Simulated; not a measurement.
## honeycomb AsN bilayer, AB: gap against applied field, fitted and tested on a withheld row

System: honeycomb AsN bilayer, AB, 2 N and 2 As in the cell. Cell as run: a = 2.912, b = 2.912, c = 23.084 Å, angles 90.0, 90.0, 120.0°, 4 atoms. From the study “Honeycomb AsN bilayer (AB) in a perpendicular field”.

Method: plane-wave DFT, LDA, built-in PAW; response to a field along the normal, atoms held. Semilocal functionals give gaps that are too small, and excitons are not included. The field series itself is without spin-orbit coupling.

The smaller of the gaps on the path and on the k-mesh, counted as 0 under 0.03 eV.

The table, with one value held back:

| applied field (V/Å) | gap (eV) |
| --- | --- |
| -0.25 | 0.2180 |
| -0.03 | 0.2912 |
| 0 | 0.3033 |
| 0.03 | 0.3161 |
| 0.15 | ? |
| 0.25 | 0.4305 |

Fit the rows given and predict the gap at applied field = 0.15 V/Å.

**Law.** A field shifts band edges to first order where they sit on different layers and to second order through mixing, so the gap is fitted as a parabola in the field. In symbols, E_g = c0 + c1 F + c2 F², with gap in eV.

**Fit.** Least squares on 5 rows gives c0 = 0.303332, c1 = 0.424858 and c2 = 0.334686.

| applied field (V/Å) | computed | fit | computed − fit |
| --- | --- | --- | --- |
| -0.25 | 0.2180 | 0.21804 | -0.00004 |
| -0.03 | 0.2912 | 0.29089 | 0.00031 |
| 0 | 0.3033 | 0.30333 | -0.00003 |
| 0.03 | 0.3161 | 0.31638 | -0.00028 |
| 0.25 | 0.4305 | 0.43046 | 0.00004 |

The linear term is 0.425 eV per V/Å and the quadratic one 0.335 eV per (V/Å)².

**Prediction.** At applied field = 0.15 V/Å the law predicts 0.37459 eV. The computed value is 0.3738 eV, 0.00079 below the prediction (0.2 % of it). The row lies between fitted rows, so this is an interpolation. The miss is 4.2 times the rms residual of the fit, 0.00019.

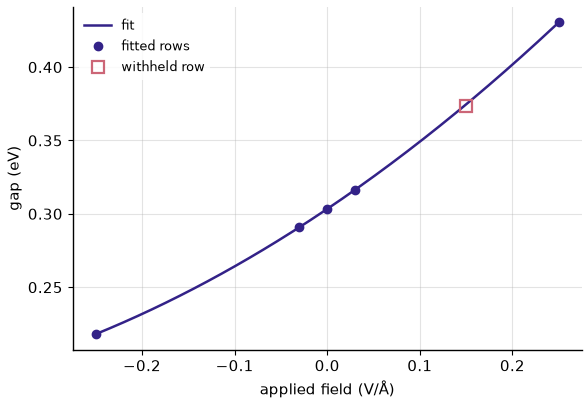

The rows, the fitted law and the withheld row.

Wall times in the study that this comes from, which may hold more runs than are used here (LDA, AsN, 4 atoms, k-mesh 18×18×1, cutoff 420 eV), all on 2 threads of Arm Neoverse N1, shared host:

| run | runs | wall time |
| --- | --- | --- |
| SCF, bands and DOS | 2 | 62 to 84 s each |
| SCF and bands | 4 | 39 to 54 s each |

[Hosts, paths, dates, database ids (printed as entryN), source tags and the programs' standing remarks are cut or masked in the printed files.]

[Maps of the electrostatic potential energy from the program leave out the sawtooth potential of an applied field or a dipole correction, so their vacuum need not be flat; planar profiles and work functions include it.]
